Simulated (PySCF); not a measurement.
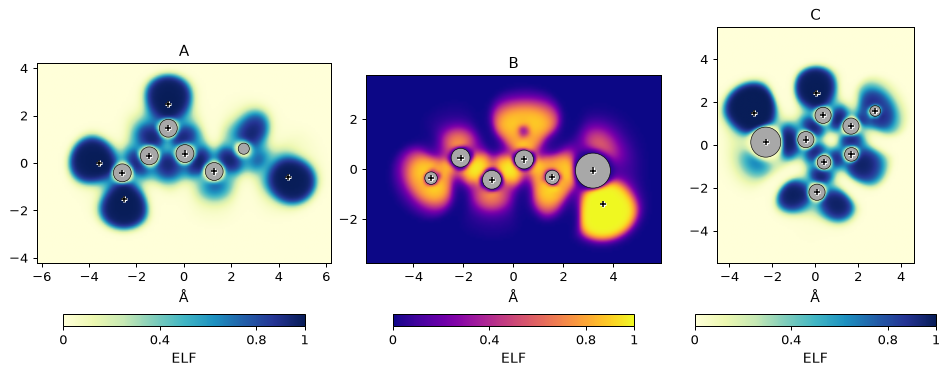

The ELF of 3 systems, each on a plane through atoms (crosses mark nuclei in the plane; grey discs cover the cores).

These are results of PBE0/pcSseg-1, SCF density, gas phase, non-relativistic (PySCF), not measurements.

System 1: C3H7FO2Si (SMILES O=C(CCF)O[SiH3]), the plane of atoms C2, C3 and C4. Geometry: GFN2-xTB, MD frame at 250 fs, 200 K.

```xyz
14

O    -0.2673   -1.5506    0.5671
C    -0.1238   -0.5519   -0.0510
C     1.2690    0.0071   -0.3054
C     2.3715   -1.0307   -0.0867
F     3.6613   -0.4343   -0.2881
O    -1.1382    0.2723   -0.3388
Si   -2.7728    0.3269   -0.0773
H     1.5347    0.8829    0.3232
H     1.3228    0.3594   -1.3750
H     2.3347   -1.8951   -0.7880
H     2.2998   -1.3610    0.9669
H    -2.9483    1.7042   -0.2574
H    -3.4105   -0.3965   -1.1877
H    -3.1950   -0.2804    1.1780
```

System 2: C5H9FN2Si (SMILES CCn1nc(F)cc1[SiH3]), the plane of atoms N4, C5 and F6. Geometry: GFN2-xTB.

```yaml
atoms:
  - { symbol: C, position_ang: [2.1301, -0.8636, -0.2551] }
  - { symbol: C, position_ang: [0.9217, -1.0586, 0.6573] }
  - { symbol: N, position_ang: [0.1091, 0.1261, 0.7032] }
  - { symbol: N, position_ang: [0.4104, 1.0837, 1.5736] }
  - { symbol: C, position_ang: [-0.4537, 2.0502, 1.3332] }
  - { symbol: F, position_ang: [-0.4420, 3.1758, 2.0446] }
  - { symbol: C, position_ang: [-1.3244, 1.7263, 0.2932] }
  - { symbol: C, position_ang: [-0.9259, 0.4570, -0.1027] }
  - { symbol: Si, position_ang: [-1.6551, -0.6458, -1.4300] }
  - { symbol: H, position_ang: [1.8106, -0.6670, -1.2759] }
  - { symbol: H, position_ang: [2.7216, -0.0214, 0.0945] }
  - { symbol: H, position_ang: [2.7507, -1.7550, -0.2462] }
  - { symbol: H, position_ang: [0.3057, -1.8899, 0.3065] }
  - { symbol: H, position_ang: [1.2577, -1.2584, 1.6776] }
  - { symbol: H, position_ang: [-2.1193, 2.3206, -0.1053] }
  - { symbol: H, position_ang: [-2.6241, 0.1425, -2.1835] }
  - { symbol: H, position_ang: [-2.2982, -1.7953, -0.7857] }
  - { symbol: H, position_ang: [-0.5837, -1.1207, -2.3109] }
```

System 3: C7H10, the plane of atoms C1, C2 and C4. Geometry: GFN2-xTB, MD frame at 250 fs, 400 K.

```yaml
atoms:
  - { symbol: C, position_ang: [2.9820, 0.7524, -0.6013] }
  - { symbol: C, position_ang: [1.9751, 0.0816, -0.0174] }
  - { symbol: C, position_ang: [1.3323, -1.0275, 0.5951] }
  - { symbol: C, position_ang: [0.5261, -0.0510, 0.3826] }
  - { symbol: C, position_ang: [-0.7893, 0.5443, 0.2720] }
  - { symbol: C, position_ang: [-1.9162, -0.4548, 0.7886] }
  - { symbol: C, position_ang: [-3.3313, -0.0335, 0.3086] }
  - { symbol: H, position_ang: [4.0174, 0.4739, -0.5619] }
  - { symbol: H, position_ang: [2.7313, 1.6489, -1.2247] }
  - { symbol: H, position_ang: [1.4444, -2.0015, 0.9324] }
  - { symbol: H, position_ang: [-0.8125, 1.4763, 0.8220] }
  - { symbol: H, position_ang: [-1.0579, 0.7323, -0.7430] }
  - { symbol: H, position_ang: [-1.6100, -1.3400, 0.3587] }
  - { symbol: H, position_ang: [-1.9722, -0.7076, 1.8367] }
  - { symbol: H, position_ang: [-3.8362, 0.6947, 0.9685] }
  - { symbol: H, position_ang: [-3.4168, 0.3731, -0.7905] }
  - { symbol: H, position_ang: [-4.0648, -0.9257, 0.2552] }
```

Q: Which map belongs to which system?

A: Panel A is system 3, C7H10: the plane holds C and H. C–C (1.28 Å): the ELF peaks at about 0.85 between the atoms (a multiple bond). Panel B is system 1, C3H7FO2Si: the plane holds C, F, O, Si and H. C–F (1.44 Å): the ELF peaks at about 0.85 between the atoms (a shared but strongly polarised pair). Panel C is system 2, C5H9FN2Si: the plane holds C, N, F, Si and H. C–N (1.32 Å): the ELF peaks at about 0.90 between the atoms; localised, covalent bonding.

Time and hardware: 3 timed runs behind this (PBE0/pcSseg-1 NMR shielding; inputs of 14 to 18 atoms) took 20 to 45 s of wall time each, on one thread of various Arm Neoverse processors. The hosts were shared with other jobs, which can slow a run.
